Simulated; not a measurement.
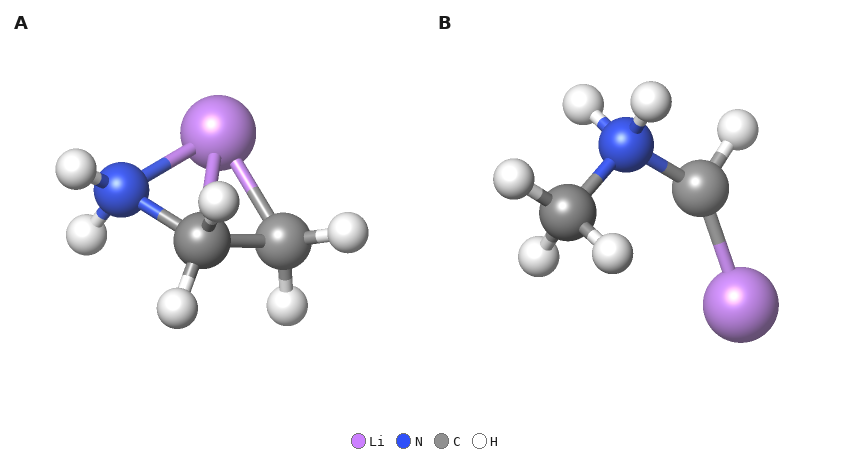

2 stationary structures of one formula. Geometries: PBE0-D4/def2-TZVP. Electronic energies: PBE0-D4/def2-TZVPP, without zero-point energy. No frequency run is at hand to confirm each as a minimum. Each is one conformer, not always the lowest.

Which structure is the most stable?

Answer. A is lowest; B lies 334.3 kJ/mol above it.

Two timed runs behind this (PBE0-D4/def2-TZVPP; inputs of 10 atoms) took 2.8 s of wall time each, on 2 threads of Arm Neoverse V1. The hosts were shared, and the program was a development build.
